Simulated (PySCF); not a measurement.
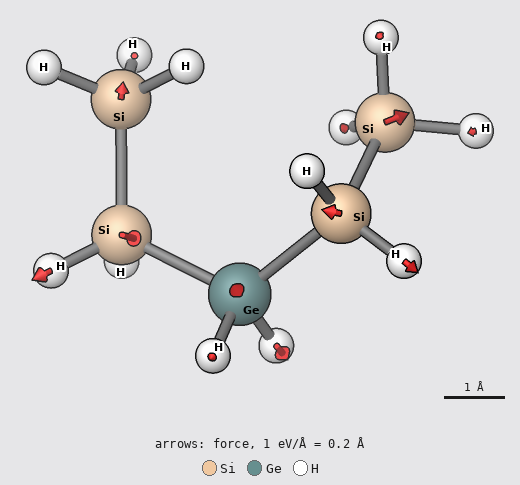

Starting geometry of GeSi$_{4}$H$_{12}$ with the computed forces as red arrows. Style: ball-and-stick. Shown at a tilt.

The start comes from GFN2-xTB. Its atoms were then displaced at random by about 0.03 Å.

Theory: PBE0-D3(BJ)/def2-SVP geometry optimisation, gas phase in PySCF 2.14.0, density-fitted response routines. 

Question: Is this structure relaxed? If not, where do the atoms go?

Answer: It isn't relaxed: the largest force vector, on a Si atom, is 3.58 eV/Å. The final displacements have little in common with the starting forces (cosine between the two patterns 0.01). The atom that moves furthest after the best rigid fit is an H atom (2.37 Å). By element the largest moves are H 2.37 Å, Si 0.60 Å, Ge 0.27 Å. Some distances before and after: H–Si 1.641 → 1.497 Å, Ge–H 1.430 → 1.542 Å, Si–Si 2.236 → 2.344 Å, H–Si 1.399 → 1.496 Å. Bond angles that change, for instance: Si–Ge–Si 120.0° → 107.3°, H–Si–H 100.6° → 109.0°, Si–Si–H 117.4° → 109.2°. Among other motions, groups turn about Si–Si by about 60°, Si–Si by about 50°, Ge–Si by about 45°. The energy falls by 22.3 kcal/mol in 40 geometry steps.

Time and hardware: the PBE0-D3(BJ)/def2-SVP geometry optimisation behind this (17 atoms in its input) took 14 min of wall time on one thread of Arm Neoverse V1, with a peak memory of 0.7 GiB. The host was shared with other jobs.
